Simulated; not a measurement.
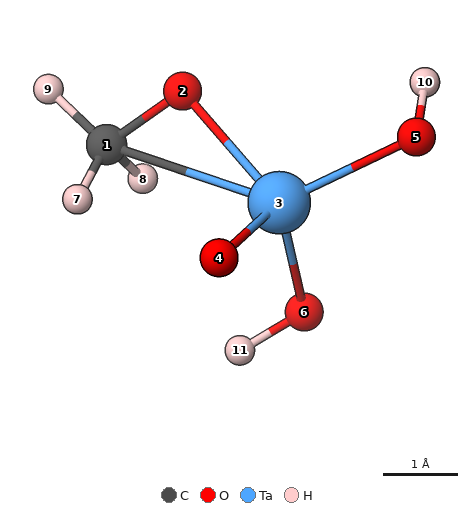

This is the input geometry for a relaxation of CH₅O₄Ta (coarse preliminary run). Style: ball-and-stick. Shown at a tilt.

The start comes from a force field.

Level of theory: RKS PBE-D4/def2-SVP.

Input
```yaml
crystal:
  periodic: [false, false, false]
  atoms:
    - {symbol: C, position_ang: [-0.464000, -0.364800, 1.693800]}
    - {symbol: O, position_ang: [0.294900, 0.689900, 1.171400]}
    - {symbol: Ta, position_ang: [0.605800, 0.140200, -0.873400]}
    - {symbol: O, position_ang: [2.012700, -1.250500, -0.932500]}
    - {symbol: O, position_ang: [1.358300, 1.822100, -1.961200]}
    - {symbol: O, position_ang: [-1.185000, -0.525600, -1.733900]}
    - {symbol: H, position_ang: [-0.023700, -1.304200, 1.475400]}
    - {symbol: H, position_ang: [-1.473600, -0.252300, 1.197300]}
    - {symbol: H, position_ang: [-0.617000, -0.172500, 2.820400]}
    - {symbol: H, position_ang: [0.890700, 2.602400, -1.512500]}
    - {symbol: H, position_ang: [-1.333800, -1.441800, -1.324300]}
basis:
  gaussian: {orbitals: def2-SVP}
hamiltonian: {xc: pbe, dispersion: d4}
relax: {f_tol: 0.03, max_steps: 200}
```

Command:
```bash
dft run in.yaml --threads 4 --pin off --events-out ev --progress --plain --max-ram 11315MiB
```

Where does the relaxation end?

The atom that moves furthest after the best rigid fit is H11 (1.55 Å). By element the largest moves are H 1.55 Å, O 0.97 Å, C 0.38 Å, Ta 0.29 Å. Near-neighbour distances that change, for instance: C1–Ta3 2.827 → 3.155 Å, Ta3–O4 1.979 → 1.745 Å, O2–Ta3 2.140 → 1.909 Å, Ta3–O5 2.140 → 1.933 Å. Bond angles that change, for instance: C1–O2–Ta3 104.0° → 143.6°, Ta3–O5–H10 102.6° → 129.9°, Ta3–O6–H11 104.3° → 129.8°. Among other motions, groups turn about Ta3–O6 by about 50°, Ta3–O5 by about 35°. After 14 accepted moves (15 points after the start) the energy has fallen by 293.8 kJ/mol. Largest force component: 5.2 eV/Å at the start, 0.03 eV/Å at the end. The line search rejected the trial step at point 11 of the run, counted from 0.

Final geometry:

```xyz
11

C    -0.4013   -0.2974    2.0665
O    -0.4309    0.2076    0.7527
Ta    0.3548    0.0352   -0.9782
O     1.5322   -1.2504   -0.9099
O     1.3232    1.6293   -1.4873
O    -1.0218   -0.4255   -2.2468
H     0.3571   -1.1035    2.1790
H    -1.3977   -0.7093    2.3373
H    -0.1586    0.5180    2.7818
H     1.0004    2.5338   -1.6384
H    -1.0922   -1.1950   -2.8362
```

After the run, drawn alike:

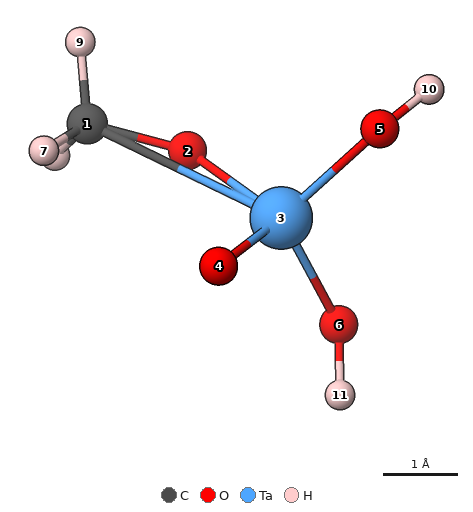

The run behind this (11 atoms in its input) took 29 s of wall time on 4 threads of Arm Neoverse V2. The host was shared, so the time is rough. The program was a development build.
